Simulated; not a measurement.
Run report: Eu3H, single-point calculation

System: Eu3H (slab, 4 atoms in the cell).
Method: DFT, PBE, plane waves, PAW.

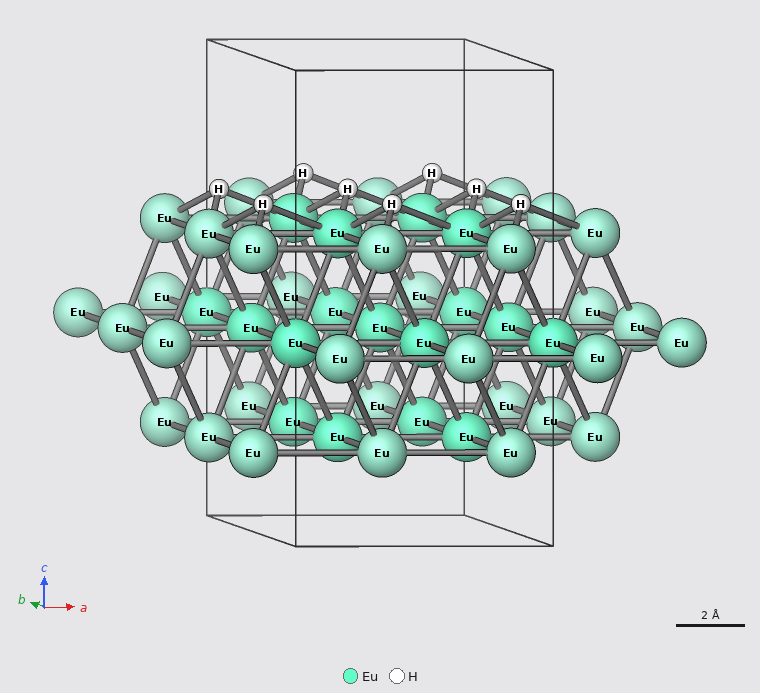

Fig. 1: The structure (ball-and-stick view of the 2 × 2 repeat of the cell, with the vacuum cut short, seen slightly off an axis; neighbours outside the cell are drawn fainter).

**Input**
```yaml
crystal:
  lattice:
    - [3.7975493932, 0.0, 0.0]
    - [-1.2658497977, 3.5803639037, 0.0]
    - [0.0, 0.0, 25.2013721908]
  atoms:
    - { symbol: Eu, position: [0.5, 0.5, 0.3372832216], spin: 7.76 }
    - { symbol: Eu, position: [0.0, 0.0, 0.4575091009], spin: 7.72 }
    - { symbol: Eu, position: [0.5, 0.5, 0.5778110832], spin: 7.76 }
    - { symbol: H, position: [0.75, 1.0, 0.6213041209], spin: 1.0 }
basis:
  ecutwfc: 420
kpoints:
  mp_grid: { grid: [8, 8, 1] }
hamiltonian:
  xc: pbe
scf:
  occupations: { method: gaussian, width: 0.1 }
  lower_state_search: "off"
  n_extra_bands: 2
output:
  forces: true
  eigenvalues: true
magnetization:
  spin_polarized: true
efield:
  axis: 3
  dipole_correction: true
  ramp_width: 0.04
```

Launch command:
```bash
dft run input.yaml --threads 4 --pin off --max-ram 10240MiB --backend cpu --events-out ev --progress --plain --runs-dir out
```

**What the program printed**
```
Error: inconsistent input (scf.n_extra_bands): n_bands = 28 cannot host the net starting moment |Σ_I m_I| = 24.2400 μB: with N_el = 52 the majority spin channel must hold (N_el + |M|)/2 = 38.1200 electrons at no more than one per band — at least 39 bands (28 bands cap the reachable moment at 2·n_bands − N_el = 4.0000 μB); raise scf.n_extra_bands until at least 39 bands are solved (omitted, it auto-derives to 46) or lower the seeds (crystal.atoms[].spin / magnetization.per_species / magnetization.initial_magnetization)
```

**What the run reported**

```tsv
quantity	value
outcome	refused by the program
hardware	4 threads of Arm Neoverse V2, 24 GiB of memory available, shared host
```

**Diagnosis**

Settings chosen away from the usual ones: scf.n_extra_bands set to 2. The program refused the input: “inconsistent input (scf.n_extra_bands): n_bands = 28 cannot host the net starting moment |Σ_I m_I| = 24.2400 μB: with N_el = 52 the majority spin channel must hold (N_el + |M|)/2 = 38.1200 electrons at no more than one per band — at least 39 bands (28 bands cap the reachable moment at 2·n_bands − N_el = 4.0000 μB) …”

Run time: the run behind this (4 atoms in its input) lasted 0.05 s of wall time on 4 threads of Arm Neoverse V2. The machine was shared, so the time is rough. The program was a development build.
